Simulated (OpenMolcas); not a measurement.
**A workflow on C2H3AlF2 (SMILES C=[CH][Al]([F])[F])**

Wanted: a single-point energy (HF/ANO-RCC-MB), then the energy (CASSCF(2,2)/ANO-RCC-VDZP), then an energy scan (CASPT2(2,2)/ANO-RCC-VDZP), then the energy along one coordinate (SC-NEVPT2(2,2)/ANO-RCC-VDZP), then the energy along one coordinate (MC-PDFT[tPBE](2,2)/ANO-RCC-VDZP) of C2H3AlF2. 

The calculation is run with OpenMolcas 26.06.

## (1) The system as given

C2H3AlF2 has 8 atoms, charge 0, and is taken as a singlet. SMILES: `C=[CH][Al]([F])[F]`. Geometry: relaxed at PBE0-D4/def2-TZVP.

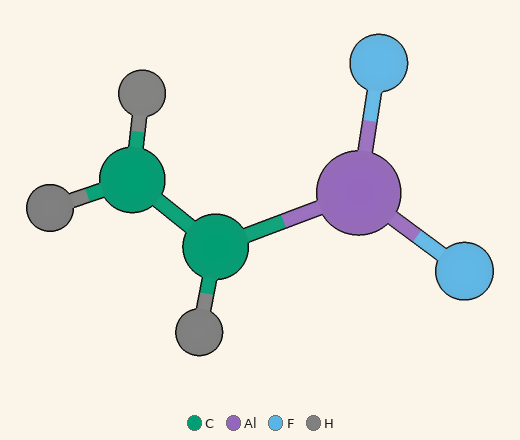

The structure, seen from a chosen angle (carbon teal, aluminium purple, fluorine blue, hydrogen grey).

## (2) A single-point energy at HF/ANO-RCC-MB (DKH2) (run 1)

The input, geom.xyz:

```xyz
8

C      0.445300     0.001300     1.323800
C     -0.228200    -0.569400     0.322600
Al    -0.280600     0.251400    -1.407900
F     -1.090500    -0.401900    -2.677800
F      0.509600     1.669800    -1.660300
H      0.981300     0.938700     1.198400
H      0.494600    -0.438800     2.317600
H     -0.739400    -1.508200     0.528100
```

The input, step1.input:

```
&GATEWAY
  Coord = geom.xyz
  Basis = ANO-RCC-MB
  Group = NoSym

&SEWARD

&SCF
  PrOrbitals = 0

&LOCALISATION
  Occupied
  Freeze
  Pipek-Mezey

&LOCALISATION
  FileOrb = $Project.LocOrb
  Virtual
  Pipek-Mezey
```

Run with:

```
$ export MOLCAS_MEM=1860
$ pymolcas step1.input > step1.log
```

Log:

```text
--- Start Module: gateway ---
[...]
--- Stop Module: gateway /rc=_RC_ALL_IS_WELL_ ---
[...]
      Basis functions           32
[...]
       Convergence after  10 Iterations
[...]
::    Total SCF energy                               -518.8637195282
[...]
      Total spin, S                                     0.0000000000
[...]
      Total electronic charge=   46.000000
      Total            charge=   -0.000000
[...]
      Dipole Moment (debye):
      Origin of the operator (angstrom)=   -0.1659    0.2504   -1.0497
                   X=  7.9720E-02               Y= -8.8533E-01               Z=  1.9380E+00           Total=  2.1321E+00
      Quadrupole Moment (debye*angstrom):
[...]
--- Start Module: localisation ---
[...]
--- Stop Module: localisation /rc=_RC_ALL_IS_WELL_ ---
--- Start Module: localisation ---
[...]
--- Stop Module: localisation /rc=_RC_ALL_IS_WELL_ ---
[...]
```

It took 5.4 s on 1 thread of Intel Xeon Platinum 8259CL at 2.50GHz (Skylake/Cascade Lake), shared host; peak memory 0.41 GiB.

## (3) The energy at CASSCF(2,2)/ANO-RCC-VDZP (DKH2, RICD fitting) (run 2)

geom.xyz is that of step 2.

The input, step2.inp:

```
* C2H3AlF2 CASSCF
>>> EXPORT MOLCAS_PRINT=2

&GATEWAY
 Coord=geom.xyz
 Basis=ANO-RCC-MB
 Group=NoSym

&SEWARD

&RASSCF
 FileOrb=$CurrDir/step1.LocOrb
 Alter=2
 1 22 23
 1 24 28
 Spin=1
 Nactel=2 0 0
 Inactive=22
 Ras2=2
 OrbListing=Nothing
>>> COPY $Project.RunFile RUNFIL1
>>> COPY $Project.RasOrb INPORB

&GATEWAY
 Coord=geom.xyz
 Basis=ANO-RCC-VDZP
 Group=NoSym
 RICD

&SEWARD
>>> COPY $Project.RunFile RUNFIL2

&EXPBAS

&RASSCF
 FileOrb=$Project.ExpOrb
 Spin=1
 Nactel=2 0 0
 Inactive=22
 Ras2=2
 OrbListing=Nothing
 OrbAppear=Compact
```

Run with:

```
$ export MOLCAS_MEM=1860
$ pymolcas step2.inp > step2.log
```

Log:

```text
--- Start Module: gateway ---
[...]
--- Stop Module: gateway /rc=_RC_ALL_IS_WELL_ ---
[...]
      Basis functions           32
[...]
      Number of active orbitals                  2
[...]
      Spin quantum number                      0.0
[...]
      Active orbitals                            2
[...]
      Number of CSFs                             3
[...]
      Number of root(s) required                 1
[...]
      Convergence after 12 iterations
[...]
      printout of CI-coefficients larger than  0.05 for root  1
      energy=    -518.874602
      conf/sym  11     Coeff  Weight
             1  20   0.99507 0.99016
             3  02  -0.09921 0.00984
      Natural orbitals and occupation numbers for root  1
      sym 1:   1.980314   0.019686
      ************************************************************************************************************************
      *                                                    Final results                                                     *
[...]
::    RASSCF root number  1 Total energy:   -518.87460224
[...]
      Basis functions           89
[...]
--- Start Module: expbas ---
[...]
--- Stop Module: expbas /rc=_RC_ALL_IS_WELL_ ---
--- Start Module: rasscf ---
[...]
      Convergence after 12 iterations
[...]
      Natural orbitals and occupation numbers for root  1
      sym 1:   1.981839   0.018161
      ************************************************************************************************************************
      *                                                    Final results                                                     *
[...]
::    RASSCF root number  1 Total energy:   -519.16330993
[...]
      Total electronic charge=   46.000000
      Total            charge=   -0.000000
[...]
      Dipole Moment (debye):
      Origin of the operator (angstrom)=   -0.1659    0.2504   -1.0497
                   X=  3.2224E-01               Y= -1.0601E+00               Z=  3.0252E+00           Total=  3.2217E+00
      Quadrupole Moment (debye*angstrom):
[...]
--- Stop Module: rasscf /rc=_RC_ALL_IS_WELL_ ---
[...]
```

It took 15 s on 1 thread of Intel Xeon Platinum 8259CL at 2.50GHz (Skylake/Cascade Lake), shared host; peak memory 0.41 GiB.

## (4) The energy along one coordinate at CASPT2(2,2)/ANO-RCC-VDZP (DKH2, RICD fitting, ipea shift 0.25 Eh, pt2 variant SS) (run 3)

The input, step3.input:

```
>>> COPY $CurrDir/step2.RasOrb $Project.RasOrb
>>> ForEach K in (1, 2, 3, 4, 5, 6, 7, 8, 9)

&GATEWAY
 Coord=$CurrDir/point$K.xyz
 Basis=ANO-RCC-VDZP
 Group=NoSym
 RICD

&SEWARD

&RASSCF
 FileOrb=$Project.RasOrb
 Spin=1
 Nactel=2 0 0
 Inactive=22
 Ras2=2
 OrbListing=Nothing
 OrbAppear=Compact

&CASPT2
 Imaginary=0.2
 Frozen=9
>>> EndDo
```

Run with:

```
$ export MOLCAS_MEM=1860
$ pymolcas step3.input > step3.log
```

Log:

```text
[...]
      Basis functions           89
[...]
      Number of active orbitals                  2
[...]
      Spin quantum number                      0.0
[...]
      Active orbitals                            2
[...]
      Number of CSFs                             3
[...]
      Number of root(s) required                 1
[...]
      Convergence after 10 iterations
[...]
      Natural orbitals and occupation numbers for root  1
      sym 1:   1.987226   0.012774
      ************************************************************************************************************************
      *                                                    Final results                                                     *
[...]
::    RASSCF root number  1 Total energy:   -519.14441041
[...]
::    CASPT2 Root  1     Total energy:   -519.85120505
[...]
      Convergence after 10 iterations
[...]
      Natural orbitals and occupation numbers for root  1
      sym 1:   1.981840   0.018160
      ************************************************************************************************************************
      *                                                    Final results                                                     *
[...]
      Convergence after 10 iterations
[...]
      Natural orbitals and occupation numbers for root  1
      sym 1:   1.690602   0.309398
      ************************************************************************************************************************
      *                                                    Final results                                                     *
[...]
      Convergence after  9 iterations
[...]
      Natural orbitals and occupation numbers for root  1
      sym 1:   1.413749   0.586251
      ************************************************************************************************************************
      *                                                    Final results                                                     *
[...]
      Convergence after 10 iterations
[...]
      Natural orbitals and occupation numbers for root  1
      sym 1:   1.166237   0.833763
      ************************************************************************************************************************
      *                                                    Final results                                                     *
[...]
::    RASSCF root number  1 Total energy:   -519.02689406
[...]
::    CASPT2 Root  1     Total energy:   -519.71787679
[...]
      Convergence after 10 iterations
[...]
::    RASSCF root number  1 Total energy:   -519.02559192
[...]
::    CASPT2 Root  1     Total energy:   -519.71606804
[...]
```

Run time: 95 s. Hardware: 1 thread of Intel Xeon Platinum 8259CL at 2.50GHz (Skylake/Cascade Lake), shared host; peak memory 0.084 GiB.

The scan, from its lowest point:

```csv
Al3–C2 (Å),energy (kJ/mol)
1.724,45.4
1.916,0.0
2.108,20.9
2.395,98.0
2.778,210.2
3.257,312.7
3.832,372.6
4.598,395.4
5.748,400.2
```

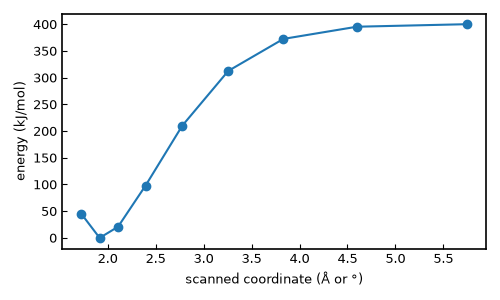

Energy along the scan.

## (5) An energy scan at SC-NEVPT2(2,2)/ANO-RCC-VDZP (DKH2, RICD fitting, pt2 variant SC-NEVPT2) (run 4)

The input, step4.input:

```
>>> EXPORT MOLCAS_PRINT=2
>>> COPY $CurrDir/step2.RasOrb $Project.RasOrb
>>> ForEach K in (1, 2, 3, 4, 5, 6, 7, 8, 9)

&GATEWAY
 Coord=$CurrDir/point$K.xyz
 Basis=ANO-RCC-VDZP
 Group=NoSym
 RICD

&SEWARD

&RASSCF
 FileOrb=$Project.RasOrb
 Spin=1
 Nactel=2 0 0
 Inactive=22
 Ras2=2
 OrbListing=Nothing
 OrbAppear=Compact

&CASPT2
 SC-NEVPT2
 Frozen=9
>>> EndDo
```

Run with:

```
$ export MOLCAS_MEM=1860
$ pymolcas step4.input > step4.log
```

Log:

```text
[...]
      Basis functions           89
[...]
      Number of active orbitals                  2
[...]
      Spin quantum number                      0.0
[...]
      Active orbitals                            2
[...]
      Number of CSFs                             3
[...]
      Number of root(s) required                 1
[...]
      Convergence after 10 iterations
[...]
      printout of CI-coefficients larger than  0.05 for root  1
      energy=    -519.144410
      conf/sym  11     Coeff  Weight
             1  20   0.99680 0.99361
             3  02  -0.07992 0.00639
      Natural orbitals and occupation numbers for root  1
      sym 1:   1.987226   0.012774
      ************************************************************************************************************************
      *                                                    Final results                                                     *
[...]
::    RASSCF root number  1 Total energy:   -519.14441041
[...]
      E2 (Variational):          -0.7033146781
[...]
::    SC-NEVPT2 Root  1     Total energy:   -519.84762037
[...]
      Convergence after 10 iterations
[...]
      Natural orbitals and occupation numbers for root  1
      sym 1:   1.981840   0.018160
      ************************************************************************************************************************
      *                                                    Final results                                                     *
[...]
      Convergence after 10 iterations
[...]
      Natural orbitals and occupation numbers for root  1
      sym 1:   1.690602   0.309398
      ************************************************************************************************************************
      *                                                    Final results                                                     *
[...]
      Convergence after  9 iterations
[...]
      Natural orbitals and occupation numbers for root  1
      sym 1:   1.413749   0.586251
      ************************************************************************************************************************
      *                                                    Final results                                                     *
[...]
      Convergence after 10 iterations
[...]
::    RASSCF root number  1 Total energy:   -519.02689406
[...]
::    SC-NEVPT2 Root  1     Total energy:   -519.71445932
[...]
      Convergence after 10 iterations
[...]
::    RASSCF root number  1 Total energy:   -519.02559192
[...]
      E2 (Variational):          -0.6870746900
[...]
      Reference weight:           0.82535
[...]
::    SC-NEVPT2 Root  1     Total energy:   -519.71266661
[...]
```

Run time: 87 s. Hardware: 1 thread of Intel Xeon Platinum 8259CL at 2.50GHz (Skylake/Cascade Lake), shared host; peak memory 0.084 GiB.

The scan, from its lowest point:

```csv
Al3–C2 (Å),energy (kJ/mol)
1.724,46.5
1.916,0.0
2.108,19.4
2.395,95.2
2.778,208.1
3.257,313.4
3.832,374.1
4.598,396.1
5.748,400.8
```

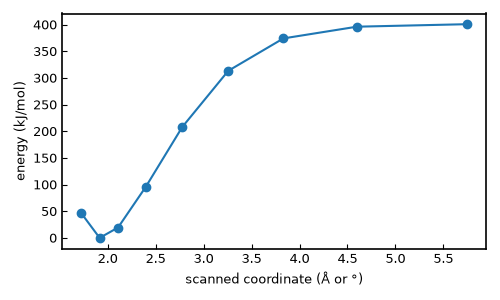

Energy along the scan.

## (6) An energy scan at MC-PDFT[tPBE](2,2)/ANO-RCC-VDZP (DKH2, RICD fitting) (run 5)

The input, step5.inp:

```
>>> EXPORT MOLCAS_PRINT=2
>>> COPY $CurrDir/step2.RasOrb $Project.RasOrb
>>> ForEach K in (1, 2, 3, 4, 5, 6, 7, 8, 9)

&GATEWAY
  Coord
  $CurrDir/point$K.xyz
  Basis
  ANO-RCC-VDZP
  Group
  NoSym
  RICD

&SEWARD

&RASSCF
  FileOrb
  $Project.RasOrb
  Spin
  1
  Nactel
  2 0 0
  Inactive
  22
  Ras2
  2
  OrbListing
  Nothing
  OrbAppear
  Compact

&MCPDFT
  KSDFT
  T:PBE
>>> EndDo
```

Run with:

```
$ export MOLCAS_MEM=1860
$ pymolcas step5.inp > step5.log
```

Log:

```text
--- Start Module: gateway ---
[...]
      Basis functions           89
[...]
      Number of active orbitals                  2
[...]
      Spin quantum number                      0.0
[...]
      Active orbitals                            2
[...]
      Number of CSFs                             3
[...]
      Number of root(s) required                 1
[...]
      Convergence after 10 iterations
[...]
      printout of CI-coefficients larger than  0.05 for root  1
      energy=    -519.144410
      conf/sym  11     Coeff  Weight
             1  20   0.99680 0.99361
             3  02  -0.07992 0.00639
      Natural orbitals and occupation numbers for root  1
      sym 1:   1.987226   0.012774
      ************************************************************************************************************************
      *                                                    Final results                                                     *
[...]
::    RASSCF root number  1 Total energy:   -519.14441041
[...]
::    MCPDFT root number  1 Total energy:   -520.53324554
[...]
      Convergence after 10 iterations
[...]
      Natural orbitals and occupation numbers for root  1
      sym 1:   1.981840   0.018160
      ************************************************************************************************************************
      *                                                    Final results                                                     *
[...]
      Convergence after 10 iterations
[...]
      Natural orbitals and occupation numbers for root  1
      sym 1:   1.690602   0.309398
      ************************************************************************************************************************
      *                                                    Final results                                                     *
[...]
      Convergence after  9 iterations
[...]
      Natural orbitals and occupation numbers for root  1
      sym 1:   1.413749   0.586251
      ************************************************************************************************************************
      *                                                    Final results                                                     *
[...]
      Convergence after 10 iterations
[...]
::    RASSCF root number  1 Total energy:   -519.02689406
[...]
::    MCPDFT root number  1 Total energy:   -520.39023833
[...]
      Convergence after 10 iterations
[...]
::    RASSCF root number  1 Total energy:   -519.02559192
[...]
      Total electronic charge=   46.000000
      Total            charge=   -0.000000
[...]
::    MCPDFT root number  1 Total energy:   -520.38886880
[...]
```

Run time: 94 s. Hardware: 1 thread of Intel Xeon Platinum 8259CL at 2.50GHz (Skylake/Cascade Lake), shared host; peak memory 0.084 GiB.

The scan, from its lowest point:

```csv
Al3–C2 (Å),energy (kJ/mol)
1.724,42.2
1.916,0.0
2.108,22.0
2.395,99.8
2.778,215.1
3.257,326.3
3.832,394.1
4.598,417.7
5.748,421.3
```

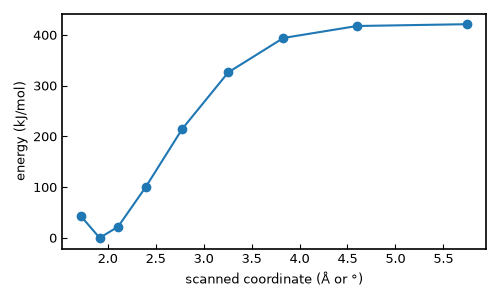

Energy along the scan.

## (7) Summary of results

```
                                                         quantity          value
                               run 1, HF/ANO-RCC-MB: total energy  -518.86372 Eh
                              run 1, HF/ANO-RCC-MB: dipole moment         2.13 D
                                run 1, HF/ANO-RCC-MB: HOMO energy      -12.12 eV
                                run 1, HF/ANO-RCC-MB: LUMO energy        1.75 eV
                              run 1, HF/ANO-RCC-MB: HOMO–LUMO gap       13.87 eV
                    run 2, CASSCF(2,2)/ANO-RCC-VDZP: total energy  -519.16331 Eh
  run 2, CASSCF(2,2)/ANO-RCC-VDZP: dipole moment (CASSCF density)         3.22 D
       run 3, CASPT2(2,2)/ANO-RCC-VDZP: lowest energy of the scan  -519.86849 Eh
    run 4, SC-NEVPT2(2,2)/ANO-RCC-VDZP: lowest energy of the scan  -519.86533 Eh
run 5, MC-PDFT[tPBE](2,2)/ANO-RCC-VDZP: lowest energy of the scan  -520.54933 Eh
```

In words: Mulliken charges (run 1, HF/ANO-RCC-MB) run from -0.67 on F4 to +1.73 on Al3. Mulliken charges (run 2, CASSCF(2,2)/ANO-RCC-VDZP) run from -0.66 on F5 to +1.40 on Al3; they depend strongly on the basis.
